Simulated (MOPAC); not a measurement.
**CH2F3Si (SMILES [CH2][Si](F)(F)F) at PM7-HH**

Wanted: a geometry optimisation of CH2F3Si. 

The results are computed with MOPAC 23.2.5.

17 further runs of the same task are left out: 17 set aside as unsound or not needed.

## Step 1: The molecule

The species is CH2F3Si (7 atoms), meant as a doublet with charge 0. SMILES: `[CH2][Si](F)(F)F`. All atoms were displaced at random from a relaxed shape. The run starts from this shape.

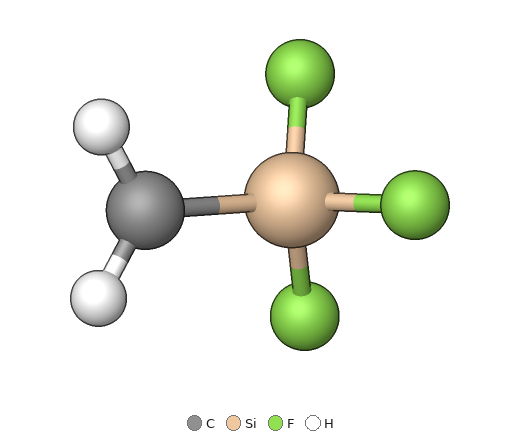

Viewed from a chosen angle; carbon grey, silicon light orange, fluorine green, hydrogen white.

## Step 2: A structure relaxation at PM7-HH

Contents of job.mop:

```
DOUBLET PRECISE CYCLES=300 GNORM=0.02 GRADIENTS DISP PM7-HH AUX(PRECISION=6) THREADS=1
CH2F3Si charge 0

C     -0.701545 +1     0.397360 +1     0.763075 +1
Si     0.446718 +1    -0.265927 +1    -0.483736 +1
F      0.007990 +1     0.157395 +1    -1.953555 +1
F      0.492218 +1    -1.856703 +1    -0.485057 +1
F      1.922365 +1     0.237469 +1    -0.263047 +1
H     -1.732871 +1     0.610719 +1     0.560200 +1
H     -0.380413 +1     0.579130 +1     1.767934 +1
```

Run with:

```console
mopac job.mop
```

job.out:

```text
MOPAC v23.2.5
PM7-HH CALCULATION RESULTS
[...]
 *  GNORM      - EXIT WHEN GRADIENT NORM DROPS BELOW 0.020
[...]
           Empirical Formula: C H2 Si F3  =     7 atoms
      MOLECULAR POINT GROUP   :   Cs
[...]
 CYCLE:     1 TIME:   0.004 TIME LEFT:  2.00D  GRAD.:    47.755 HEAT: -253.9957
[...]
 CYCLE:    25 TIME:   0.000 TIME LEFT:  2.00D  GRAD.:     0.018 HEAT: -255.2652
[...]
     SCF FIELD WAS ACHIEVED
[...]
                              SUM =       -255.26516 KCAL/MOL = FINAL HEAT OF FORMATION
          TOTAL ENERGY            =      -1653.11206 EV
          ELECTRONIC ENERGY       =      -3842.74199 EV
          CORE-CORE REPULSION     =       2189.62992 EV
          COSMO AREA              =        106.05 SQUARE ANGSTROMS
          COSMO VOLUME            =         92.92 CUBIC ANGSTROMS
          GRADIENT NORM           =          0.01793          =       0.00678 PER ATOM
          IONIZATION POTENTIAL    =         10.912423 EV
          ALPHA SOMO LUMO (EV)    =        -10.912 -0.199
          BETA  SOMO LUMO (EV)    =        -13.387 -1.425
          NO. OF ALPHA ELECTRONS  =         16
          NO. OF BETA  ELECTRONS  =         15
          MOLECULAR WEIGHT        =         99.1075         POINT GROUP:  Cs
[...]
                             CARTESIAN COORDINATES
   1    C       -0.684288539     0.375776354     0.753104658
   2   Si        0.440039487    -0.264528216    -0.491611121
   3    F        0.023790958     0.156572263    -1.937155195
   4    F        0.482224170    -1.826040643    -0.467536155
   5    F        1.904907758     0.232393494    -0.273753728
   6    H       -1.729520633     0.590827910     0.525169869
   7    H       -0.357499613     0.558629841     1.778167907
           Empirical Formula: C H2 Si F3  =     7 atoms
      MOLECULAR POINT GROUP   :   Cs
[...]
              NET ATOMIC CHARGES AND DIPOLE CONTRIBUTIONS
  ATOM NO.   TYPE          CHARGE      No. of ELECS.   s-Pop       p-Pop       d-Pop
    1          C          -0.276912        4.2769     1.12230     3.15461
    2         Si           0.702904        3.2971     0.73607     2.19392     0.36711
    3          F          -0.254590        7.2546     1.92028     5.33431
    4          F          -0.253456        7.2535     1.92054     5.33292
    5          F          -0.254509        7.2545     1.92031     5.33420
    6          H           0.168294        0.8317     0.83171
    7          H           0.168269        0.8317     0.83173
 DIPOLE           X         Y         Z       TOTAL
 POINT-CHG.    -2.236     1.284     2.473     3.573
 HYBRID         0.650    -0.374    -0.719     1.039
 SUM           -1.586     0.910     1.754     2.534
[...]
                    (S**2)  =    0.753631
[...]
 * JOB ENDED NORMALLY *
[...]
```

Run time: 0.08 s. Hardware: 1 thread of Intel Xeon 6975P-C (Granite Rapids), shared host.

The path in brief:

```tsv
step	energy from the first frame kept (eV)	largest force (eV/Å)
0	0.0000	1.0512
1	-0.0408	0.5823
2	-0.0454	0.6428
3	-0.0470	0.5146
4	-0.0525	0.2209
5	-0.0535	0.1601
6	-0.0540	0.1358
7	-0.0544	0.0426
8	-0.0547	0.0269
9	-0.0548	0.0315
10	-0.0548	0.0183
11	-0.0549	0.0192
12	-0.0550	0.0206
13	-0.0550	0.0138
14	-0.0550	0.0059
15	-0.0550	0.0059
16	-0.0550	0.0041
17	-0.0550	0.0027
18	-0.0550	0.0019
19	-0.0550	0.0014
20	-0.0550	0.0011
21	-0.0550	0.0011
22	-0.0550	0.0009
23	-0.0550	0.0014
24	-0.0550	0.0005
```

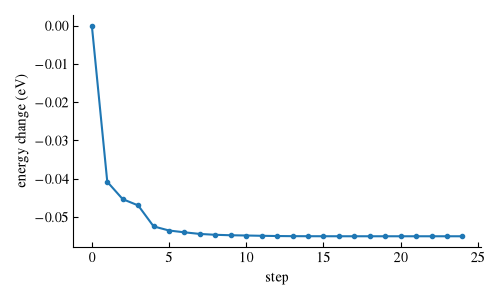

Energy along the run.

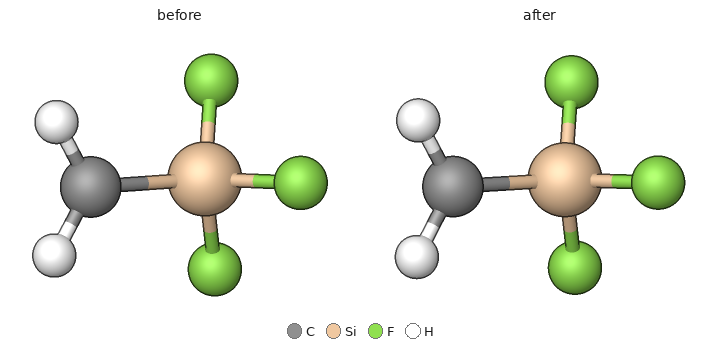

Before and after, at one scale.

After the run. Bond lengths: C1–Si2 1.795 Å, Si2–F3 1.562 Å, Si2–F4 1.562 Å, Si2–F5 1.562 Å, C1–H6 1.091 Å, C1–H7 1.091 Å. Angles: C1–Si2–F3 112.2°, C1–Si2–F4 111.3°, C1–Si2–F5 112.2°, F3–Si2–F4 106.9°, F3–Si2–F5 107.0°, F4–Si2–F5 106.9°, Si2–C1–H6 121.7°, Si2–C1–H7 121.6°, H6–C1–H7 116.7°.

## Step 3: Results

At PM7-HH:

| quantity | value |
| --- | --- |
| total energy at the end | -60.75075 Eh |
| dipole moment | 2.53 D |
| HOMO energy (over α and β) | -10.91 eV |
| LUMO energy (over α and β) | -1.43 eV |
| dispersion energy | -0.84 kJ/mol |
| heat of formation | -255.3 kcal/mol |
| ⟨S²⟩ | 0.754 |

In words: At the final geometry: Bond lengths: C1–Si2 1.795 Å, Si2–F3 1.562 Å, Si2–F4 1.562 Å, Si2–F5 1.562 Å, C1–H6 1.091 Å, C1–H7 1.091 Å. Angles: C1–Si2–F3 112.2°, C1–Si2–F4 111.3°, C1–Si2–F5 112.2°, F3–Si2–F4 106.9°, F3–Si2–F5 107.0°, F4–Si2–F5 106.9°, Si2–C1–H6 121.7°, Si2–C1–H7 121.6°, H6–C1–H7 116.7°. The optimisation took 24 steps and changed the energy by -0.055 eV.
